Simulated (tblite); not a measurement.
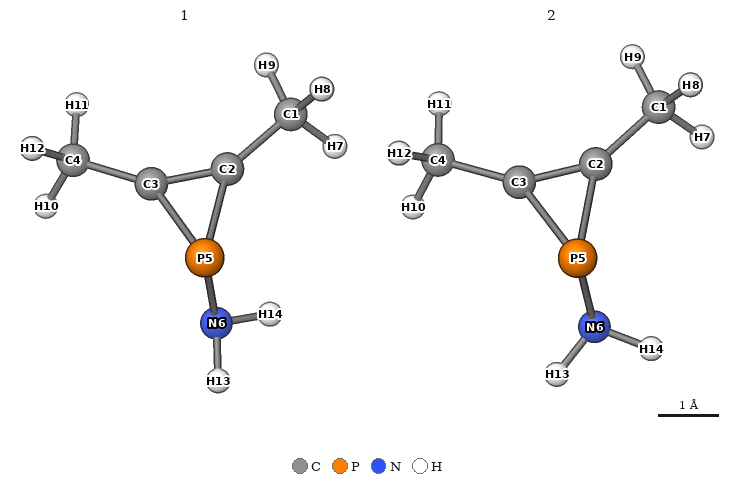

Two geometries of C4H8NP, drawn at one scale. One is the start of a relaxation, the other its converged end. The picture is a ball-and-stick view, seen face on.

Level of theory: GFN2-xTB geometry optimisation, gas phase (tblite). 

### Which one is relaxed?

Structure 2 is the relaxed one. After 92 geometry steps the energy has fallen by 0.229 eV. H14 moves most after the best rigid fit: 0.77 Å. Largest moves by element: H 0.77 Å, N 0.20 Å, C 0.13 Å, P 0.10 Å. Some distances before and after: C2–P5 1.768 → 1.839 Å, C3–P5 1.781 → 1.840 Å, P5–N6 1.689 → 1.742 Å, C3–C4 1.438 → 1.470 Å. Among the angles between lasting bonds that change: C3–P5–N6 96.5° → 99.8°, H10–C4–H11 106.9° → 109.1°. Among other motions, torsion angles change about P5–N6 by about 45°.
